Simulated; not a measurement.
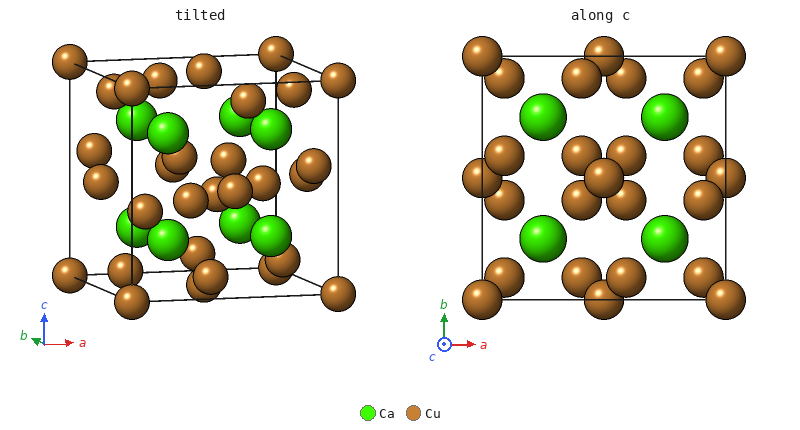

Crystal structure, spheres-only style, seen slightly off an axis and along the c axis. One conventional unit cell is outlined, and atoms on its boundary appear in each equivalent place. Cell: a = 8.96 Å, b = 8.96 Å, c = 8.96 Å, α = 90.00°, β = 90.00°, γ = 90.00°.

The structure was taken from a random cell made by a generator, so it need not be a real form of the compound. Earlier steps of the study, as a rule a relaxation of our own, may have changed the cell and positions, so they can lie some per cent off the listed ones. It was run through an electronic-structure code as a DFT input.

> In words:

The stoichiometry is Ca$_{2}$Cu$_{5}$. The lattice is face-centred cubic and the space group F-43m (No. 216). Counting shared atoms by their share gives 8 Ca, 20 Cu, or 28 atoms. Ca takes two kinds of site: 4c with four Cu in a tetrahedral arrangement at about 2.5 Å; 4d with no bonds drawn. Cu takes two kinds of site: 16e with three Cu and one Ca (about 2.3 Å to Cu, 2.5 Å to Ca); 4a with no bonds drawn.

Level of theory and settings: unnamed code, DFT PBE, scalar-relativistic, plane waves, PAW, a kinetic-energy cutoff of 420 eV, k-points about 0.15 Å⁻¹ apart, Gaussian smearing of 0.1 eV, no spin polarisation.

> What is the band gap, if any?

A metal: bands cross the Fermi level.

> Predict the Bader charges.

Ca +1.11 to +1.45 e; Cu -0.57 to -0.30 e.

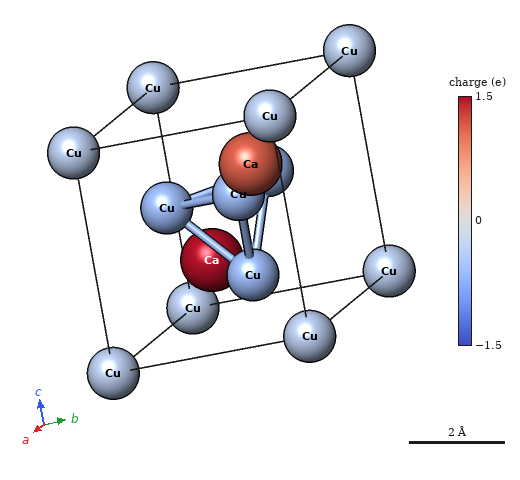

The atoms coloured by those charges. The run's cell of 7 atoms is drawn, so axes and origin can differ from the first picture.

> Is this an equilibrium geometry for the method given?

Yes. The largest force is 0.01 eV/Å. The pressure is 0.0 GPa, close to zero.

Run time: the PBE single point behind this (7 atoms in its input) took 2.7 min (wall time) on one thread of Intel Xeon at 2.7 GHz, with a peak memory of 0.92 GiB. The command was `dft run input.yaml --threads 1 --pin off --max-ram 2560MiB --backend cpu --events-out ev --progress --plain --runs-dir out`. The host was shared, and the program was a development build.
